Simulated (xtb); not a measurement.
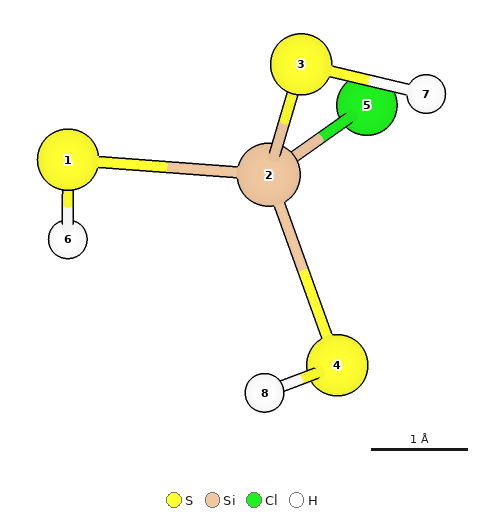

Figure 1. The starting structure (ball-and-stick view, seen at a tilt; atoms are numbered from 1 in the order of the input).

Molecular dynamics, with input and output: SiH₃S₃Cl (charge +1) (part 1 of 4)

The run: molecular dynamics of SiH₃S₃Cl, charge +1, multiplicity 2. Method and program: GFN2-xTB, GBSA solvent n-hexane (xtb 6.7.1).

The geometry is that of the parent species in another charge or spin state. The geometry comes from this level: PBE0-D4/def2-TZVP.

## The input (coord)
```
$coord
     -2.046951338195      2.648262191051      2.223451758235  s
      0.270419808434      0.518918793822     -0.253601245925  si
      3.454041410591     -0.302923097778      2.033345310097  s
     -1.517450078074     -2.715347468475     -1.810168654779  s
      1.232101433256      2.519382869351     -3.432309560158  cl
     -3.927606777422      2.815313980467      0.523454136521  h
      4.522492561454     -1.754421734103      0.242829807014  h
     -1.987047020044     -3.729374506949      0.472998448994  h
$end
```

## File xcontrol
```
$md
   temp=100
   time=0.5
   step=2
   dump=50
   hmass=2
   shake=0
   nvt=false
$end
```

Launch command:
```bash
xtb coord --gbsa n-hexane --input xcontrol --gfn 2 --omd -c 1 -u 1 > run.log
```

## The program's output
```
* xtb version 6.7.1
   ID    Z sym.   atoms
    1   16 s      1, 3, 4
    2   14 si     2
    3   17 cl     5
    4    1 h      6-8

           -------------------------------------------------
          |                Calculation Setup                |
           -------------------------------------------------

          program call               : xtb coord --gbsa n-hexane --input xcontrol --gfn 2 --omd -c 1 -u 1
          coordinate file            : coord
          omp threads                :                     1

           -------------------------------------------------
          |                 G F N 2 - x T B                 |
           -------------------------------------------------

      * Hamiltonian:
        H0-scaling (s, p, d)           1.850000    2.230000    2.230000
        zeta-weighting                 0.500000
      * Dispersion:
        s8                             2.700000
        a1                             0.520000
        a2                             5.000000
        s9                             5.000000
      * Repulsion:
        kExp                           1.500000    1.000000
        rExp                           1.000000
      * Coulomb:
        alpha                          2.000000
        third order                    shell-resolved
        anisotropic                    true
        a3                             3.000000
        a5                             4.000000
        cn-shift                       1.200000
        cn-exp                         4.000000
        max-rad                        5.000000

      * Solvation model:               GBSA
        Solvent                        n-hexane
        Parameter file                 internal GFN2-xTB/GBSA
        Dielectric constant                1.8800E+00
        Reference state                gsolv [1 M gas/solution]
        Free energy shift                  4.6913E-03 Eh       2.9438E+00 kcal/mol
        Temperature                        1.0000E+02 K
        Density                            6.6000E-01 kg/L
        Solvent mass                       8.6180E+01 g/mol
        Interaction kernel             Still
        Born radius scaling (c1)           1.3505E+00
        Born radii integrator          GBOBC
        Born offset                        0.0000E+00 a0       0.0000E+00 AA
        H-bond correction              false
        Ion screening                  false
        Surface tension                    1.0000E-05 Eh       1.5569E+01 dyn/cm
        Grid points                               230 per atom

          ...................................................
          :                      SETUP                      :
          :.................................................:
          :  # basis functions                  53          :
          :  # atomic orbitals                  48          :
          :  # shells                           18          :
          :  # electrons                        31          :
          :  max. iterations                   250          :
          :  Hamiltonian                  GFN2-xTB          :
          :  restarted?                      false          :
          :  GBSA solvation                   true          :
          :  PC potential                    false          :
          :  electronic temp.          300.0000000     K    :
          :  accuracy                    1.0000000          :
          :  -> integral cutoff          0.2500000E+02      :
          :  -> integral neglect         0.1000000E-07      :
          :  -> SCF convergence          0.1000000E-05 Eh   :
          :  -> wf. convergence          0.1000000E-03 e    :
          :  Broyden damping             0.4000000          :
          :  net charge                          1          :
          :  unpaired electrons                  1          :
          ...................................................

 iter      E             dE          RMSdq      gap      omega  full diag
   1    -17.1396298 -0.171396E+02  0.576E+00    5.30       0.0  T
   2    -17.1766880 -0.370582E-01  0.371E+00    4.74       1.0  T
   3    -17.2037197 -0.270317E-01  0.343E+00    5.13       1.0  T
   4    -17.2280428 -0.243232E-01  0.311E+00    4.93       1.0  T
   5    -17.2359575 -0.791465E-02  0.218E+00    4.85       1.0  T
   6    -17.2327665  0.319095E-02  0.256E+00    4.87       1.0  T
   7    -17.2469748 -0.142083E-01  0.624E-01    4.95       1.0  T
   8    -17.2464374  0.537345E-03  0.791E-01    4.93       1.0  T
   9    -17.2474817 -0.104422E-02  0.332E-01    4.94       1.0  T
  10    -17.2472297  0.251908E-03  0.512E-01    4.93       1.0  T
  11    -17.2474633 -0.233522E-03  0.304E-01    4.91       1.0  T
  12    -17.2478127 -0.349446E-03  0.935E-02    4.93       1.0  T
  13    -17.2477923  0.204387E-04  0.163E-01    4.92       1.0  T
  14    -17.2478144 -0.221341E-04  0.116E-01    4.92       1.0  T
  15    -17.2478356 -0.211822E-04  0.565E-02    4.92       1.0  T
  16    -17.2478409 -0.535299E-05  0.222E-02    4.92       1.6  T
  17    -17.2478419 -0.913166E-06  0.431E-03    4.92       8.2  T
  18    -17.2478419 -0.155555E-07  0.327E-03    4.92      10.8  T
  19    -17.2478419 -0.169147E-07  0.128E-03    4.92      27.5  T
  20    -17.2478419 -0.316437E-08  0.231E-04    4.92     153.3  T
  21    -17.2478419 -0.901572E-10  0.810E-05    4.92     436.6  T

   *** convergence criteria satisfied after 21 iterations ***

         #    Occupation            Energy/Eh            Energy/eV
      -------------------------------------------------------------
         1        2.0000           -1.1710684             -31.8664
       ...           ...                  ...                  ...
        10        2.0000           -0.5789628             -15.7544
        11        2.0000           -0.5720486             -15.5662
        12        2.0000           -0.5502621             -14.9734
        13        2.0000           -0.5453148             -14.8388
        14        1.9911           -0.5305396             -14.4367
        15        1.9555           -0.5289710             -14.3940
        16        1.0534           -0.5233274             -14.2405 (HOMO)
        17                         -0.3424173              -9.3176 (LUMO)
        18                         -0.3219771              -8.7614
        19                         -0.3141517              -8.5485
        20                         -0.2932192              -7.9789
        21                         -0.2859644              -7.7815
       ...                                ...                  ...
        48                          0.7231829              19.6788
      -------------------------------------------------------------
                  HL-Gap            0.1809101 Eh            4.9228 eV
             Fermi-level           -0.4794654 Eh          -13.0469 eV

 SCC (total)                   0 d,  0 h,  0 min,  0.021 sec
 SCC setup                      ...        0 min,  0.000 sec (  1.087%)
 Dispersion                     ...        0 min,  0.000 sec (  0.150%)
 classical contributions        ...        0 min,  0.000 sec (  0.074%)
 integral evaluation            ...        0 min,  0.003 sec ( 12.715%)
 iterations                     ...        0 min,  0.013 sec ( 61.736%)
 molecular gradient             ...        0 min,  0.005 sec ( 23.346%)
 printout                       ...        0 min,  0.000 sec (  0.826%)

         :::::::::::::::::::::::::::::::::::::::::::::::::::::
         ::                     SUMMARY                     ::
         :::::::::::::::::::::::::::::::::::::::::::::::::::::
         :: total energy             -17.187603792203 Eh    ::
         :: total w/o Gsasa/hb       -17.178248612026 Eh    ::
         :: gradient norm              0.051889167364 Eh/a0 ::
         :: HOMO-LUMO gap              4.922813387808 eV    ::
         ::.................................................::
         :: SCC energy               -17.247827673715 Eh    ::
         :: -> isotropic ES            0.123523799047 Eh    ::
         :: -> anisotropic ES         -0.005233671883 Eh    ::
         :: -> anisotropic XC         -0.007137632162 Eh    ::
         :: -> dispersion             -0.008812865584 Eh    ::
         :: -> Gsolv                  -0.045012467932 Eh    ::
         ::    -> Gelec               -0.035657287755 Eh    ::
         ::    -> Gsasa               -0.014046468644 Eh    ::
         ::    -> Ghb                  0.000000000000 Eh    ::
         ::    -> Gshift               0.004691288468 Eh    ::
         :: repulsion energy           0.060223881513 Eh    ::
         :: add. restraining           0.000000000000 Eh    ::
         :: total charge               1.000000000111 e     ::
         :::::::::::::::::::::::::::::::::::::::::::::::::::::

      -----------------------------------------------------------
     |                   =====================                   |
     |                        A N C O P T                        |
     |                   =====================                   |
     |               Approximate Normal Coordinate               |
     |                Rational Function Optimizer                |
      -----------------------------------------------------------
      -----------------------------------------------------------
     |                   =====================                   |
     |                        A N C O P T                        |
     |                   =====================                   |
     |               Approximate Normal Coordinate               |
     |                Rational Function Optimizer                |
      -----------------------------------------------------------

          ...................................................
          :                      SETUP                      :
          :.................................................:
          :   optimization level             loose          :
          :   max. optcycles                   200          :
          :   ANC micro-cycles                  20          :
          :   degrees of freedom                18          :
          :.................................................:
          :   RF solver                   davidson          :
          :   write xtbopt.log                true          :
          :   linear?                        false          :
          :   energy convergence         0.5000000E-04 Eh   :
          :   grad. convergence          0.4000000E-02 Eh/α :
          :   maxmium RF displ.          1.0000000          :
          :   Hlow (freq-cutoff)         0.1000000E-01      :
          :   Hmax (freq-cutoff)         5.0000000          :
          :   S6 in model hess.         20.0000000          :
          ...................................................

generating ANC from exact Hessian ...
Using Lindh-Hessian (1995)
 Shifting diagonal of input Hessian by    1.0101421974662468E-002
 Lowest  eigenvalues of input Hessian
    0.000000    0.000000    0.000000    0.010000    0.000000    0.000000
    0.000000    0.010323    0.010542    0.010641    0.011031    0.012364
    0.012774    0.012780    0.013801    0.017231    0.019444    0.133471
 Highest eigenvalues
    0.262178    0.288062    0.356068    0.791973    0.793966    0.794307

........................................................................
.............................. CYCLE    1 ..............................
........................................................................

 iter      E             dE          RMSdq      gap      omega  full diag
   1    -17.2478419 -0.172478E+02  0.482E-05    4.92       0.0  T
   2    -17.2478419  0.744969E-10  0.192E-04    4.92     184.1  T
   3    -17.2478419 -0.773603E-10  0.273E-05    4.92    1297.1  T
     SCC iter.                  ...        0 min,  0.002 sec
     gradient                   ...        0 min,  0.005 sec
 * total energy  :   -17.1876038 Eh     change       -0.1540101E-10 Eh
   gradient norm :     0.0518769 Eh/α   predicted     0.0000000E+00 (-100.00%)
   displ. norm   :     0.5557202 α      lambda       -0.1736841E-01
   maximum displ.:     0.3647193 α      in ANC's #10, #9, #2, ...

........................................................................
.............................. CYCLE    2 ..............................
........................................................................

 iter      E             dE          RMSdq      gap      omega  full diag
   1    -17.2440903 -0.172441E+02  0.145E+00    4.91       0.0  T
   2    -17.2401516  0.393865E-02  0.172E+00    4.86       1.0  T
   3    -17.2416085 -0.145689E-02  0.156E+00    4.88       1.0  T
   4    -17.2452041 -0.359553E-02  0.424E-01    4.88       1.0  T
   5    -17.2445046  0.699476E-03  0.654E-01    4.86       1.0  T
   6    -17.2452465 -0.741951E-03  0.278E-01    4.87       1.0  T
   7    -17.2453709 -0.124349E-03  0.951E-02    4.88       1.0  T
   8    -17.2454189 -0.480415E-04  0.692E-02    4.87       1.0  T
   9    -17.2454279 -0.898735E-05  0.149E-02    4.87       2.4  T
  10    -17.2454271  0.778225E-06  0.234E-02    4.87       1.5  T
  11    -17.2454281 -0.972541E-06  0.640E-03    4.87       5.5  T
  12    -17.2454281 -0.343315E-07  0.332E-03    4.87      10.6  T
  13    -17.2454282 -0.476723E-08  0.298E-03    4.87      11.9  T
  14    -17.2454282 -0.154714E-07  0.123E-03    4.87      28.8  T
  15    -17.2454282  0.120989E-07  0.285E-03    4.87      12.4  T
  16    -17.2454282 -0.148031E-07  0.653E-04    4.87      54.1  T
  17    -17.2454282 -0.808534E-09  0.564E-05    4.87     627.2  T
     SCC iter.                  ...        0 min,  0.010 sec
     gradient                   ...        0 min,  0.005 sec
 * total energy  :   -17.1956783 Eh     change       -0.8074520E-02 Eh
   gradient norm :     0.0100589 Eh/α   predicted    -0.1136610E-01 (  40.77%)
   displ. norm   :     0.2805035 α      lambda       -0.1602698E-02
   maximum displ.:     0.2001550 α      in ANC's #9, #10, #4, ...

........................................................................
.............................. CYCLE    3 ..............................
........................................................................

 iter      E             dE          RMSdq      gap      omega  full diag
   1    -17.2469464 -0.172469E+02  0.487E-01    4.84       0.0  T
   2    -17.2466505  0.295923E-03  0.549E-01    4.84       1.0  T
   3    -17.2467265 -0.760092E-04  0.453E-01    4.84       1.0  T
   4    -17.2468569 -0.130396E-03  0.304E-01    4.84       1.0  T
   5    -17.2467089  0.148071E-03  0.388E-01    4.84       1.0  T
   6    -17.2469835 -0.274638E-03  0.733E-02    4.84       1.0  T
   7    -17.2470077 -0.242122E-04  0.317E-02    4.84       1.1  T
   8    -17.2470098 -0.208594E-05  0.197E-02    4.84       1.8  T
   9    -17.2470107 -0.880377E-06  0.145E-02    4.84       2.4  T
  10    -17.2470112 -0.504989E-06  0.111E-02    4.84       3.2  T
  11    -17.2470114 -0.252719E-06  0.560E-03    4.84       6.3  T
  12    -17.2470115 -0.480337E-07  0.218E-03    4.84      16.2  T
  13    -17.2470115 -0.107315E-07  0.759E-04    4.84      46.6  T
  14    -17.2470115 -0.105264E-08  0.467E-04    4.84      75.7  T
     SCC iter.                  ...        0 min,  0.008 sec
     gradient                   ...        0 min,  0.005 sec
 * total energy  :   -17.1961365 Eh     change       -0.4582361E-03 Eh
   gradient norm :     0.0083610 Eh/α   predicted    -0.8644017E-03 (  88.64%)
   displ. norm   :     0.1277026 α      lambda       -0.4576610E-03
   maximum displ.:     0.0765527 α      in ANC's #9, #1, #8, ...

........................................................................
.............................. CYCLE    4 ..............................
........................................................................

 iter      E             dE          RMSdq      gap      omega  full diag
   1    -17.2479388 -0.172479E+02  0.277E-01    4.88       0.0  T
   2    -17.2477642  0.174569E-03  0.354E-01    4.88       1.0  T
   3    -17.2478544 -0.901627E-04  0.272E-01    4.88       1.0  T
   4    -17.2479189 -0.645776E-04  0.123E-01    4.87       1.0  T
   5    -17.2479210 -0.201928E-05  0.143E-01    4.88       1.0  T
   6    -17.2479507 -0.297185E-04  0.550E-02    4.88       1.0  T
   7    -17.2479586 -0.791657E-05  0.164E-02    4.88       2.2  T
   8    -17.2479589 -0.249743E-06  0.836E-03    4.88       4.2  T
   9    -17.2479589 -0.561817E-07  0.587E-03    4.88       6.0  T
  10    -17.2479590 -0.505795E-07  0.236E-03    4.88      15.0  T
  11    -17.2479590 -0.637042E-08  0.196E-03    4.88      18.0  T
  12    -17.2479590 -0.763148E-08  0.962E-04    4.88      36.7  T
  13    -17.2479590 -0.238526E-08  0.358E-04    4.88      98.7  T
     SCC iter.                  ...        0 min,  0.008 sec
     gradient                   ...        0 min,  0.005 sec
 * total energy  :   -17.1963925 Eh     change       -0.2559370E-03 Eh
   gradient norm :     0.0066505 Eh/α   predicted    -0.2325608E-03 (  -9.13%)
   displ. norm   :     0.0676655 α      lambda       -0.1262571E-03
   maximum displ.:     0.0510423 α      in ANC's #4, #1, #10, ...

........................................................................
.............................. CYCLE    5 ..............................
........................................................................
```

Run time: the xtb run behind this (8 atoms in its input) took 4.3 s of wall time on one thread of Intel Xeon Platinum 8259CL (Skylake/Cascade Lake). The host was shared with other jobs, which can slow a run.
